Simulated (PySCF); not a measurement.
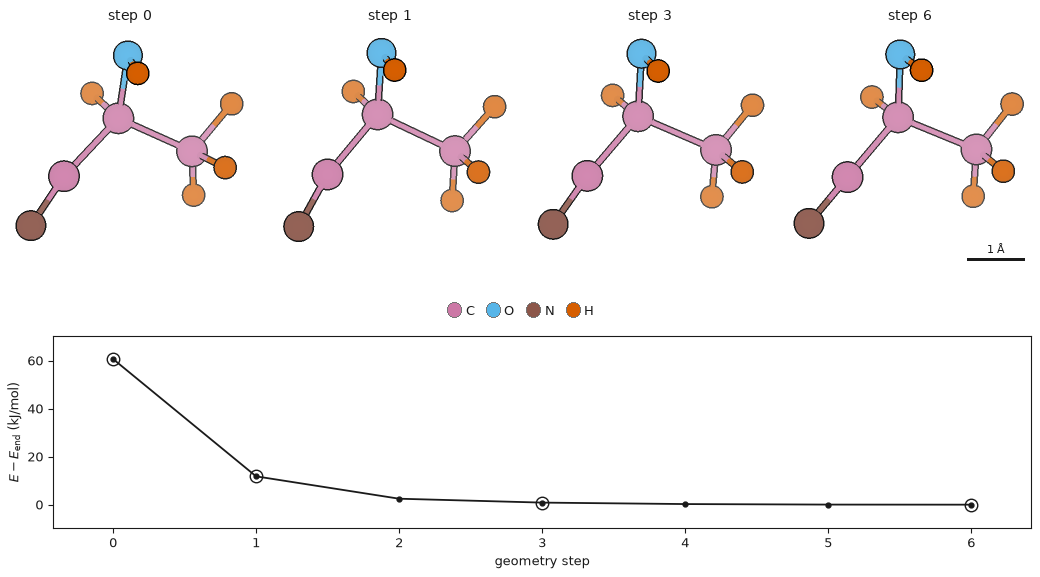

Frames of a relaxation of C$_{3}$H$_{5}$NO, marked on the history of the run. Style: ball-and-stick. Shown from a free direction.

The start comes from MMFF94s. Its atoms were then displaced at random by about 0.03 Å.

Computed with PySCF, PBE0-D3(BJ)/def2-SVP geometry optimisation, gas phase. 

Question: Describe the path.

Answer: The largest move after the best rigid fit is that of the O atom, 0.14 Å. By element the largest moves are O 0.14 Å, H 0.09 Å, C 0.09 Å, N 0.05 Å. Near-neighbour distances that change, for instance: C–H 1.017 → 1.100 Å, C–C 1.448 → 1.523 Å, C–H 1.161 → 1.099 Å, C–C 1.541 → 1.479 Å. Bond angles that change, for instance: H–C–H 98.8° → 108.8°, C–C–N 170.5° → 177.7°, C–C–H 116.8° → 111.4°. Over 6 geometry steps the energy falls by 60.7 kJ/mol. The run took 20 s on 1 thread of Arm Neoverse V1, with other jobs on the host. From step 0 to 1: N and H atoms move most (0.15 Å), energy −48.9 kJ/mol. From step 1 to 3: the N atom moves most (0.11 Å), energy −10.9 kJ/mol. From step 3 to 6: the N atom moves most (0.08 Å), energy −0.86 kJ/mol.

```
step  E − E(0), kJ/mol
   0              0.00
   1            -48.86
   2            -58.17
   3            -59.79
   4            -60.40
   5            -60.62
   6            -60.65
```
